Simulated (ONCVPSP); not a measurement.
# An ONCV potential for chromium, from input to tests

Task: generate the file, and judge it by its errors in other configurations, its logarithmic derivatives, its ghosts and its cutoff.

The numbers are computed with ONCVPSP 4.0.1 (LDA (Perdew-Wang 92), scalar-relativistic, spin-unpolarised reference atom).

### 1 Starting point

The settings as typed:

```
element                 : chromium (Cr, Z = 24)
type                    : optimised norm-conserving Vanderbilt (ONCV)
frozen core             : [Ar]
valence charge          : 6
reference configuration : 3d5 4s0.5 4p0.5
partial waves           : 4s: rc 2.95 bohr, ncon 4, nbas 8, qcut 1.8 1/bohr, 2 projectors, debl 1.6 Ha; 4p: rc 2.75 bohr, ncon 3, nbas 6, qcut 2.4 1/bohr, 2 projectors, debl 1.1 Ha; 3d: rc 1.55 bohr, ncon 4, nbas 9, qcut 8.1 1/bohr, 1 projector
local potential         : polynomial inside 1.50 bohr (lpopt 4, dvloc0 2 Ha)
core correction         : Teter function, fcfact 2.25, rcfact 1.45
```

An earlier all-electron run gives the scale for the radii.

All-electron outer shells of the reference configuration (LDA (PZ), scalar-relativistic, ld1.x):

```json
{"shell": "3s", "level (eV)": "-74.29", "outermost node (bohr)": "0.36", "outermost maximum (bohr)": "0.78"}
{"shell": "3p", "level (eV)": "-46.08", "outermost node (bohr)": "0.33", "outermost maximum (bohr)": "0.80"}
{"shell": "4s", "level (eV)": "-4.71", "outermost node (bohr)": "1.12", "outermost maximum (bohr)": "2.71"}
{"shell": "3d", "level (eV)": "-3.84", "outermost node (bohr)": "–", "outermost maximum (bohr)": "0.84"}
{"shell": "4p", "level (eV)": "-1.51", "outermost node (bohr)": "1.25", "outermost maximum (bohr)": "3.80"}
```

### 2 The generation run

File Cr.dat:

```
# ATOM AND REFERENCE CONFIGURATION
# atsym  z   nc   nv     iexc    psfile
  Cr 24.00    5    3  -001012      upf
#
#   n    l    f
    1    0    2.00
    2    0    2.00
    2    1    6.00
    3    0    2.00
    3    1    6.00
    3    2    5.00
    4    0    0.50
    4    1    0.50
#
# PSEUDOPOTENTIAL AND OPTIMIZATION
# lmax
    2
#
#   l,   rc,      ep,       ncon, nbas, qcut
    0    2.95    0.00    4    8    1.80
    1    2.75    0.00    3    6    2.40
    2    1.55    0.00    4    9    8.10
#
# LOCAL POTENTIAL
# lloc, lpopt,  rc(5),   dvloc0
    4    4    1.50    2.00
#
# VANDERBILT-KLEINMAN-BYLANDER PROJECTORs
# l, nproj, debl
    0    2    1.60
    1    2    1.10
    2    1    1.70
#
# MODEL CORE CHARGE
# icmod, fcfact, rcfact
    3    2.25    1.45
#
# LOG DERIVATIVE ANALYSIS
# epsh1, epsh2, depsh
   -2.00    5.00    0.02
#
# OUTPUT GRID
# rlmax, drl
    6.00    0.01
#
# TEST CONFIGURATIONS
# ncnf
    4
# nvcnf
#   n    l    f
    3
    3    2    5.00
    4    0    1.00
    4    1    0.00
#
    3
    3    2    5.00
    4    0    0.00
    4    1    0.00
#
    3
    3    2    4.00
    4    0    0.00
    4    1    0.00
#
    3
    3    2    2.00
    4    0    0.00
    4    1    0.00
#
```

Launch:

```console
$ oncvpsp.x < Cr.dat > Cr.out
```

The output, Cr.out (without the consistency checks and plot data):

```text
ONCVPSP  (Optimized Norm-Conservinng Vanderbilt PSeudopotential)
scalar-relativistic version 4.0.1

#   n    l    f        energy (Ha)
    1    0    2.00    -2.1562430E+02
    2    0    2.00    -2.4479963E+01
    2    1    6.00    -2.0615206E+01
    3    0    2.00    -2.7300808E+00
    3    1    6.00    -1.6935930E+00
    3    2    5.00    -1.4108575E-01
    4    0    0.50    -1.7285361E-01
    4    1    0.50    -5.5333348E-02

Reference configufation results
  iterations    34
  all-electron total energy (Ha)   -1.04842335D+03

Begin loop to  construct optimized pseudo wave functions
and semi-local pseudopoentials for all angular momenta

   Wellstate for l =  0  n =  6
     eigenvalue =   1.4271
     asymptotic potential =   1.9271
     half-point radius =  5.1220

Calculating optimized projector #   1

 for l=   0

    Fraction of norm inside rc  0.436332
    Optimizing pswf for qcut=   1.80 a_B^-1,  ecut=   1.62 Ha
    Residual kinetic energy error=  4.73D-03 Ha

    Energy error per electron        Cutoff
         Ha          eV             Ha
         0.01000     0.27211        0.95
         0.00100     0.02721        6.02
         0.00010     0.00272       18.54
         0.00001     0.00027       22.33

Calculating optimized projector #   2

 for l=   0

    Fraction of norm inside rc  0.195583
    Optimizing pswf for qcut=   1.80 a_B^-1,  ecut=   1.62 Ha
    Residual kinetic energy error=  1.28D-01 Ha

    Energy error per electron        Cutoff
         Ha          eV             Ha
         0.01000     0.27211        5.46
         0.00100     0.02721       20.92
         0.00010     0.00272       25.87
         0.00001     0.00027       29.70

   Wellstate for l =  1  n =  6
     eigenvalue =   1.0447
     asymptotic potential =   1.5447
     half-point radius =  6.4540

Calculating optimized projector #   1

 for l=   1

    Fraction of norm inside rc  0.125807
    Optimizing pswf for qcut=   2.41 a_B^-1,  ecut=   2.90 Ha
    Residual kinetic energy error=  1.48D-04 Ha

    Energy error per electron        Cutoff
         Ha          eV             Ha
         0.01000     0.27211        0.49
         0.00100     0.02721        0.97
         0.00010     0.00272        3.32
         0.00001     0.00027       12.42

Calculating optimized projector #   2

 for l=   1

    Fraction of norm inside rc  0.166247
    Optimizing pswf for qcut=   2.41 a_B^-1,  ecut=   2.90 Ha
    Residual kinetic energy error=  6.04D-03 Ha

    Energy error per electron        Cutoff
         Ha          eV             Ha
         0.01000     0.27211        2.18
         0.00100     0.02721        4.12
         0.00010     0.00272       13.55
         0.00001     0.00027       29.58

Calculating optimized projector #   1

 for l=   2

    Fraction of norm inside rc  0.645800
    Optimizing pswf for qcut=   8.09 a_B^-1,  ecut=  32.74 Ha
    Residual kinetic energy error=  4.04D-04 Ha

    Energy error per electron        Cutoff
         Ha          eV             Ha
         0.01000     0.27211       25.74
         0.00100     0.02721       30.70
         0.00010     0.00272       83.02
         0.00001     0.00027      132.93

Construct Vanderbilt / Kleinmman-Bylander projectors

B matrix Hermiticity error, ll=   0
   1   2   -4.7040E-05

  Orthonormal projector coefficients  3.4567E+00  9.5306E-01

B matrix Hermiticity error, ll=   1
   1   2   -1.9522E-05

  Orthonormal projector coefficients  1.7505E+00  2.2255E-01

Model core correction analysis
  based on d2Exc/dn_idn_j

d2excae - all-electron derivatives

   -2.123478D-02   -1.042921D-02   -5.274826D-03
   -1.042339D-02   -3.157967D-02   -2.482374D-02
   -5.269369D-03   -2.479690D-02   -3.236235D-02

d2excps - pseudofunction derivatives with no core correction

   -4.488872D-02   -1.314964D-02   -5.854069D-03
   -1.314414D-02   -3.212306D-02   -2.521317D-02
   -5.848762D-03   -2.518680D-02   -3.257834D-02

rms 2nd derivative error    7.997424E-03

rmatch, rhocmatch    1.5395    0.8624

Teter function model core charge with specified parameters

d2excps - pseudofunction derivatives with core correction

   -3.774325D-02   -1.164537D-02   -5.436058D-03
   -1.163990D-02   -3.092004D-02   -2.477341D-02
   -5.430629D-03   -2.474655D-02   -3.240780D-02

rms 2nd derivative error    5.537574E-03

Pseudoatom total energy   -9.676027

Diagnostic tests using Vanderbilt-Kleinman-Bylander pseudopotentials
  1 or more projectors used as specified by nproj input data

   l    rcore       rmatch      e in        delta e   norm test  slope test

   0   2.9549799   3.0446995  -0.1728536  -0.0000003   1.0000097   1.0000152
   0   2.9549799   3.0446995   1.4271464   0.0000114   1.0001181   1.0001181

   1   2.7502917   2.8337965  -0.0553333   0.0000029   1.0000351   0.9999312
   1   2.7502917   2.8337965   1.0446667   0.0000221   1.0001637   1.0001637

   2   1.5580113   1.6053159  -0.1410858  -0.0000015   1.0000000   0.9999977

 Testing for bound ghosts
   n   l    E NL Schr. Eq   E Basis Diag.   E Cutoff

   1   0       -0.172854       -0.171520     29.89

   2   1       -0.055330       -0.038606     20.09

   3   2       -0.141087       -0.132985    141.81

 Testing for highly-localized positive-energy ghosts
       l    <radius>/rc     E Basis Diag.   E Cutoff

       0        0.704161        2.344084     29.89  WARNING - GHOST(+)

Test configuration 0

   n   l     f        eae           eps        diff
   1   0  2.0000 -215.62430136
   2   0  2.0000  -24.47996269
   2   1  6.0000  -20.61520603
   3   0  2.0000   -2.73008083
   3   1  6.0000   -1.69359304
   3   2  5.0000   -0.14108575   -0.14108724   -1.49D-06
   4   0  0.5000   -0.17285361   -0.17285392   -3.06D-07
   4   1  0.5000   -0.05533335   -0.05533048    2.87D-06

    Total energies and differences
      AE_ref= -1.04842335D+03  AE_tst= -1.04842335D+03  dif=  0.00D+00
      PS_ref= -9.67602658D+00  PS_tst= -9.67602658D+00  dif= -1.31D-13
      PSP excitation error=  1.31D-13

Test configuration 1

   n   l     f        eae           eps        diff
   1   0  2.0000 -215.59744222
   2   0  2.0000  -24.45533960
   2   1  6.0000  -20.59041832
   3   0  2.0000   -2.70327965
   3   1  6.0000   -1.66653405
   3   2  5.0000   -0.11498418   -0.11459552    3.89D-04
   4   0  1.0000   -0.15403243   -0.15404329   -1.09D-05

    Total energies and differences
      AE_ref= -1.04842335D+03  AE_tst= -1.04848122D+03  dif= -5.79D-02
      PS_ref= -9.67602658D+00  PS_tst= -9.73388093D+00  dif= -5.79D-02
      PSP excitation error= -1.63D-05

Test configuration 2

   n   l     f        eae           eps        diff
   1   0  2.0000 -215.85898812
   2   0  2.0000  -24.70715512
   2   1  6.0000  -20.84311715
   3   0  2.0000   -2.96327971
   3   1  6.0000   -1.92781864
   3   2  5.0000   -0.37339174   -0.37322848    1.63D-04

    Total energies and differences
      AE_ref= -1.04842335D+03  AE_tst= -1.04821909D+03  dif=  2.04D-01
      PS_ref= -9.67602658D+00  PS_tst= -9.47156572D+00  dif=  2.04D-01
      PSP excitation error= -1.93D-04

Test configuration 3

   n   l     f        eae           eps        diff
   1   0  2.0000 -216.38447979
   2   0  2.0000  -25.24789720
   2   1  6.0000  -21.38224049
   3   0  2.0000   -3.48344412
   3   1  6.0000   -2.44173179
   3   2  4.0000   -0.85052338   -0.86052887   -1.00D-02

    Total energies and differences
      AE_ref= -1.04842335D+03  AE_tst= -1.04761848D+03  dif=  8.05D-01
      PS_ref= -9.67602658D+00  PS_tst= -8.86715356D+00  dif=  8.09D-01
      PSP excitation error= -4.00D-03

Test configuration 4

psatom: WARNING lschvkbb convergence error n,l,iter=   3   2   3
ea(ii),et,emin,emax -1.410872E-01 -1.551960E-01 -1.551960E-01 -1.551960E-01
run_config: WARNING for fully non-local PS atom, stg. 1
 WARNING no output for configuration 5
```

It took 2.6 s on 1 thread, shared host.

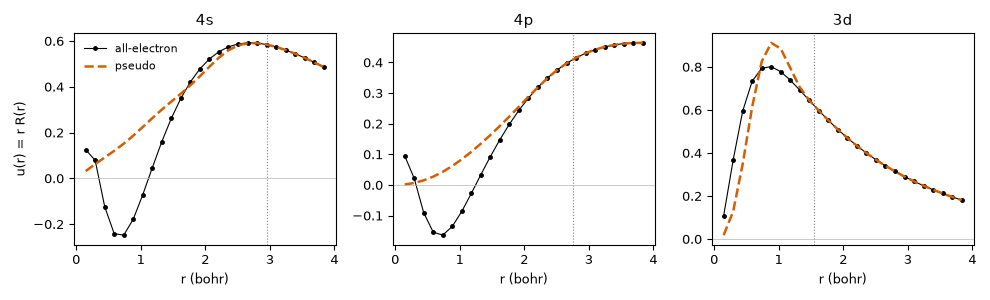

Bound waves of the atom and their pseudo partners (4s, 4p, 3d), with the matching radii dotted. The curves join 26 sampled radii, too few to resolve the innermost nodes.

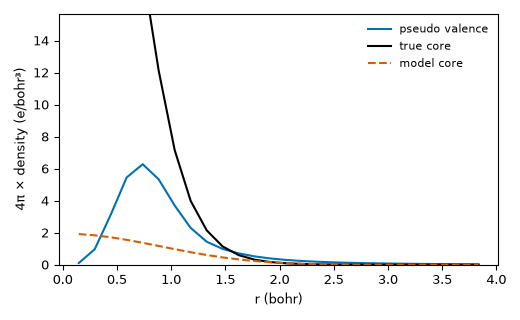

Valence density, true core and model core. The true core is left out near the nucleus, where the program caps it.

### 3 Transferability, from the output's test configurations

1 test gave no usable energy difference (3d2 4s0 4p0).

The tests as a table, with energies relative to 3d5 4s0.5 4p0.5.

```tsv
valence configuration	charge	ΔE all-electron (eV)	error AE − PS (meV)
3d5 4s1 4p0	0	-1.575	-0.4
3d5 4s0 4p0	+1	5.558	-5.3
3d4 4s0 4p0	+2	21.902	-109
```

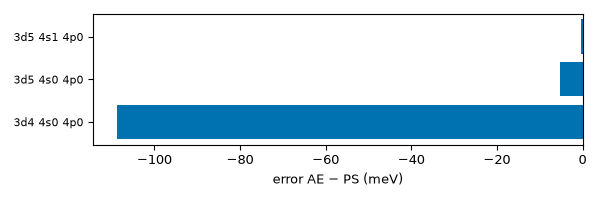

Error of the potential in each test configuration.

### 4 Scattering by logarithmic derivatives

Taken from the files of the generation run. The phase is arctan(r·R′/R) of the radial function R, unwrapped, with energies in Ha. A pole is an energy at which the radial function vanishes at the test radius. The pseudo phase is shifted by a multiple of π to meet the all-electron one at the reference energy. Levels narrower than the energy grid can be missing from the poles. The last column is the largest difference on the grid between −0.5 and +0.5 Ha.

```tsv
channel	radius (bohr)	reference (Ha)	poles AE	poles PS	window around the reference with phases within 0.05 rad (Ha)	largest difference near zero (rad)
s	2.99	-0.17	0.49, 3.54	0.49, 2.38, 4.14	below 1.9	0.001
p	2.78	-0.06	-1.68, 1.15, 4.76	1.15, 3.06	-1.6 to 1.9	0.002
d	1.58	-0.14	0.60	0.66	below 1.1	0.012
```

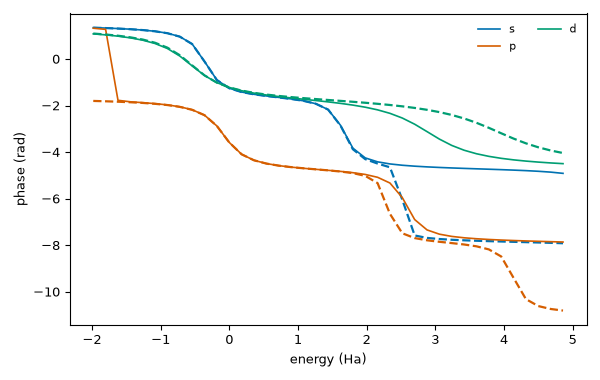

Phases by channel: all-electron solid, pseudo dashed.

### 5 Convergence and ghost test

From the same output: the cutoffs (Ha) at which the residual kinetic energy of the hardest occupied pseudo-wave falls to 1 and 0.1 mHa per electron are 31 Ha and 83 Ha.

The program's own ghost test: no bound ghost flagged; GHOST(+) flagged for s at 63.8 eV.

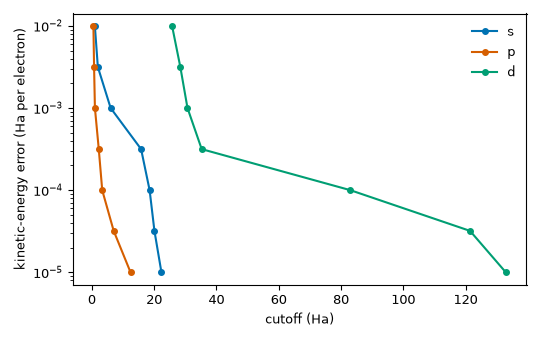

Convergence profile of the first projector's wave in each channel.

### 6 What came out

```
                                                quantity                                        value
  cutoffs for 1 and 0.1 mHa per electron, occupied waves                              31 Ha and 83 Ha
                                            bound ghosts                                   none found
                                          GHOST(+) flags                                   s at 64 eV
                            largest test error (AE − PS)  -109 meV, for 3d4 4s0 4p0 (1 test unsolved)
largest phase difference near zero energy, channels read                                    0.012 rad
 rms error of d²Exc/dn², without and with the model core                            8.00 and 5.54 mHa
```

What this shows: By total energies transferability is poor: the largest error is 109 meV on 21.9 eV, for 3d4 4s0 4p0. Of the tests 1 gave no usable energy difference, which is a warning in itself. The potential is of middling hardness: the looser tolerance needs 31 Ha. The tighter tolerance needs 83 Ha, and converged work needs a cutoff nearer that. At the looser tolerance the 3d wave is the slowest; 4s needs 6 Ha. It is free of bound ghosts as far as tested. Near zero energy the phases of the channels with partial waves agree within 0.012 rad. The program also flags highly localised states, GHOST(+) (s).
